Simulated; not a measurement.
# LuHg: single-point calculation

LuHg (2 atoms in the cell), computed with DFT PBE, scalar-relativistic, plane waves, PAW, no spin polarisation.

Figures and captions count atoms from 1; the log counts them from 0 in places.

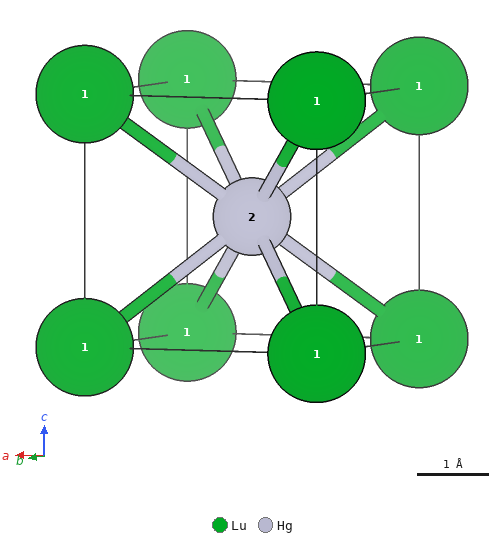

The input geometry (ball-and-stick view of the cell of the calculation, seen at an oblique angle; atoms are numbered from 1 in the order of the input). An atom can appear more than once, as a periodic image. Near neighbours in the periodic cell (some may lie outside the picture): Lu has 8 Hg at 3.13 Å; Hg has 8 Lu at 3.13 Å.

Summary

| quantity | value |
| --- | --- |
| outcome | converged |
| space group (tolerance 0.01 Å) | Pm-3m (221) |
| electrons treated | 45 |
| free energy | −28546.7575 eV |
| Fermi energy | 16.725 eV |
| gap on the k-point mesh | none (metallic) |
| pressure | 2.26 GPa |
| largest force (length of the vector) | under 0.001 eV/Å |
| hardware | 2 threads of Arm Neoverse V2, 24 GiB of memory available, shared host |
| wall time | 2.3 s (CPU time 4.5 s) |
| peak memory | 0.36 GiB |

Spin–orbit coupling is left out, which matters for Hg.

The input
```yaml
crystal:
  lattice:
    - [3.618981175, 0.0, 0.0]
    - [0.0, 3.618981175, 0.0]
    - [0.0, 0.0, 3.618981175]
  atoms:
    - { symbol: Lu, position: [0.0, 0.0, 0.0] }
    - { symbol: Hg, position: [0.5, 0.5, 0.5] }
basis:
  ecutwfc: 420
  ecutrho_ratio: 4
kpoints:
  mp_grid: { grid: [10, 10, 10] }
hamiltonian:
  xc: pbe
scf:
  occupations: { method: gaussian, width: 0.05 }
output:
  forces: true
  stress: true
  eigenvalues: true
```

Launch command:
```bash
dft run input.yaml --threads 2 --pin off --max-ram 2662MiB --backend cpu --events-out ev --progress --plain --runs-dir out
```

Output
```
Engine: dft, aarch64-unknown-linux-gnu
Pseudopotentials: kind: paw
Pseudopotential: Lu, paw, valence charge 25, recommended cutoff 420 eV (normal), Lu.paw
Pseudopotential: Hg, paw, valence charge 20, recommended cutoff 420 eV (normal), Hg.paw
Functional definition: PBE
  parameter kappa = 0.804
  parameter beta = 0.06672455060314922
  exchange = pbe_x(kappa = kappa, mu = beta*pi^2/3)
  correlation = pbe_c(beta = beta)
Crystal: 2 atoms, lattice volume = 47.398 Å³
Basis set: ecut = 420 eV, 925 PW (Γ), exchange–correlation on 50×50×50 points (8 copies of the dense FFT grid, shifted against one another)
Bands: 27, of which v1, the nominal top of the filled ones, is band 23 counted from 1 (22 counted from 0)
Symmetry: 48 space group operations
Space group: Pm-3m (ITA 221), of the structure as read, at distance tolerance 3.6e-5 Å
k-points: 56 of 1000
Non-local potential: Lu, projectors of the file, l = 0: 3, l = 1: 2, l = 2: 2, l = 3: 3
Non-local potential: Hg, projectors of the file, l = 0: 3, l = 1: 2, l = 2: 2, l = 3: 1
PAW form: soft (Blöchl's): semilocal exchange-correlation on the pseudo side does not see the compensation charge
PAW one-centre angular grid: Lu, 590 points (default); XC on 64 Gauss nodes
PAW one-centre angular grid: Hg, 590 points (default); XC on 64 Gauss nodes
Initial density: superposition of atomic densities (neutral atoms: chi_scale 0, normalization atom), corrected by the library's trained network
Initial wavefunctions: pseudopotential atomic-orbital guess
Functional: x = pbe(κ = 0.804, μ = 0.2195149727645171), c = pbe(β = 0.06672455060314922)
SCF iter   1: F=—  HF=-28546.758482 eV  |F-HF|=—  |Δ(HF+E_count)|=         —  Δρ=1.07e-3  dr2=8.55e-4  ethr=1.77e-3  ⟨swp⟩=5.4  Hψ=7622  notcnv=0
preconditioner: auto → Kerker (q_TF=auto, 2.705 Å⁻¹)  [metal: Δε(μ)=0.040 eV  Ē_g=12.237 eV  σ=0.050 eV  W_gap=0.41  n_scr=18 (ndim 8)  ℏωp=31.9 eV  f_vac=0.000  D(μ)=1.55/eV (n_scr^D=6)]
SCF iter   2: F=—  HF=-28546.757643 eV  |F-HF|=—  |Δ(HF+E_count)|=   8.39e-4  Δρ=7.59e-4  dr2=4.07e-4  ethr=1.90e-6  ⟨swp⟩=3.1  Hψ=4243  notcnv=0  defer=6
SCF iter   3: F=—  HF=-28546.757673 eV  |F-HF|=—  |Δ(HF+E_count)|=   3.01e-5  Δρ=5.13e-4  dr2=1.86e-4  ethr=9.04e-7  ⟨swp⟩=2.7  Hψ=2752  notcnv=0  defer=6
SCF iter   4: F=—  HF=-28546.757513 eV  |F-HF|=—  |Δ(HF+E_count)|=   1.60e-4  Δρ=1.36e-4  dr2=6.23e-6  ethr=4.14e-7  ⟨swp⟩=2.9  Hψ=2964  notcnv=0  defer=6
SCF iter   5: F=—  HF=-28546.757520 eV  |F-HF|=—  |Δ(HF+E_count)|=   6.53e-6  Δρ=4.18e-5  dr2=5.54e-7  ethr=1.38e-8  ⟨swp⟩=3.4  Hψ=3657  notcnv=0  defer=6
SCF iter   6: F=—  HF=-28546.757520 eV  |F-HF|=—  |Δ(HF+E_count)|=   7.58e-8  Δρ=1.71e-5  dr2=1.24e-7  ethr=2.22e-10  ⟨swp⟩=9.7  Hψ=10026  notcnv=0
SCF iter   7: F=-28546.757520 eV  HF=-28546.757520 eV  |F-HF|=2.90e-9  |Δ(HF+E_count)|=   9.69e-8  Δρ=4.12e-6  dr2=7.45e-9  ethr=2.22e-10  ⟨swp⟩=5.8  Hψ=6983  notcnv=0
SCF 1 converged in 7 iterations: F = -28546.757520 eV  dr2 = 7.45e-9
  greatest PAW one-centre occupation: 1.000 electrons in one spin orbital (limit 2), on the Hg atom at site 1 (counted from 0), in its partial waves of l = 0
SCF converged after 7 iterations
Free energy (F): -28546.757520 eV
Harris-Foulkes:  -28546.757520 eV  (|F-HF|=2.90e-9)
Internal energy: -28546.755542 eV  (E = F + TS)
E sigma→0 (E₀):  -28546.756531 eV
Entropy (-TS):   -0.001978 eV (-0.989 meV/atom)
Fermi energy:    16.725008 eV
--- Per-component energies (eV) ---
  E_band       = -314.296534
  E_kinetic    = 1022.038653
  E_local      = -8778.912252  (includes V_loc(G=0)·N_el)
  E_nonlocal   = 645.210878
  E_hartree    = 3702.787836
  E_xc         = -440.324867
  E_vxc        = -522.951838  (∫ρ·V_xc dr)
  E_paw        = -17316.325562  (= ΣΔE_a)
  E_vpaw       = -85.259174  (= ΣTr[D̂ρ^β])
  E_aug_tail   = 0.000959  (compensation charges beyond the density's cutoff)
  E_ewald      = -7381.231188
  E_smearing   = -0.001978  (= −TS)
  E_closure    = 0.000000  (closes the sum)
  Σ components = -28546.757520   (vs F -28546.757520, Δ=0.00e0)
--- Forces (eV/Å), atoms counted from 1 ---
  atom   1  Lu    -0.00000000     0.00000000     0.00000000
  atom   2  Hg     0.00000000    -0.00000000     0.00000000
  max |Σ_I F_I| component: 7.53e-29 eV/Å
--- Stress (GPa, compression-positive) ---
        2.264445       0.000000       0.000000
        0.000000       2.264445       0.000000
        0.000000       0.000000       2.264445
  P = ⅓ Tr σ = 2.2644 GPa (22.644 kbar)
--- Band table (eV; the first three rows and the last of 56) ---
  k-point 0: bands = ["-98.9378", "-47.3423", "-47.3423", "-47.3423", "-40.2271", "-10.8288", "-10.8288", "-10.8288", "7.9179", "8.6841", "8.6841", "9.3438", "9.3438", "9.3438", "11.0374", "11.0374", "11.0374", "11.0430", "11.0430", "11.0430", "11.0602", "17.1307", "17.1307", "21.0660", "21.0660", "21.0660", "21.1399"]
  k-point 1: bands = ["-98.9378", "-47.3427", "-47.3423", "-47.3423", "-40.2266", "-10.8461", "-10.8277", "-10.8277", "8.0688", "8.6981", "8.7397", "9.3269", "9.3269", "9.3467", "11.0392", "11.0398", "11.0398", "11.0401", "11.0472", "11.0472", "11.0648", "17.0165", "17.1016", "20.0349", "20.0349", "20.3892", "21.0350"]
  k-point 2: bands = ["-98.9378", "-47.3436", "-47.3423", "-47.3423", "-40.2252", "-10.8911", "-10.8246", "-10.8246", "8.4718", "8.7351", "8.9313", "9.2835", "9.2835", "9.3543", "11.0303", "11.0460", "11.0460", "11.0474", "11.0584", "11.0584", "11.0770", "16.3083", "17.0238", "19.1453", "19.1453", "19.8612", "20.9545"]
  k-point 55: bands = ["-98.9377", "-47.3453", "-47.3453", "-47.3453", "-40.2119", "-10.9643", "-10.9643", "-10.9643", "8.9242", "8.9242", "8.9242", "9.7985", "9.7985", "10.9733", "11.0348", "11.0348", "11.0348", "11.0644", "11.0644", "11.0644", "14.6387", "14.6387", "14.6387", "15.0649", "21.8589", "21.8589", "21.8589"]
```

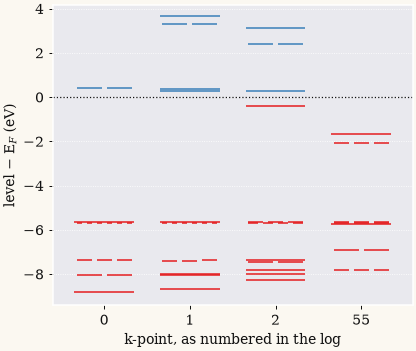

Kohn–Sham levels near the Fermi level (dotted) at the few k-points that the log prints; levels within 0.02 eV of each other stand side by side. The system is metallic on the full mesh.
